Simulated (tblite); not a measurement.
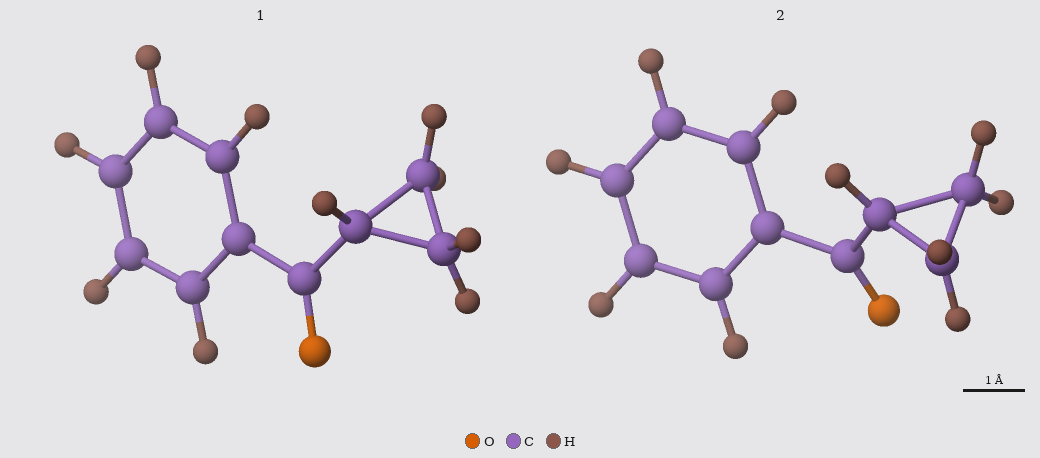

Two geometries of C$_{10}$H$_{10}$O, drawn at one scale. One is the start of a relaxation, the other its converged end. The picture is a ball-and-stick view, seen at a tilt.

Theory: tblite, GFN2-xTB geometry optimisation, gas phase. 

Which of the two is the end point?

Answer. Structure 2 is the relaxed one. The largest move after the best rigid fit is that of the O atom, 1.53 Å. Largest moves by element: O 1.53 Å, H 1.00 Å, C 0.81 Å. Near-neighbour distances that change, for instance: C–C 1.404 → 1.383 Å, C–C 1.509 → 1.488 Å, C–H 1.096 → 1.080 Å, C–C 1.521 → 1.511 Å. Bond angles that change, for instance: C–C–C 121.0° → 117.5°, C–C–H 114.9° → 117.6°, C–C–H 118.3° → 116.1°. Groups turn about C–C by about 60°, C–C by about 35°. Over 108 geometry steps the energy falls by 3.93 kcal/mol. Cost: 0.87 s on 2 threads of Intel(R) Xeon(R) Platinum 8488C, on a shared host.
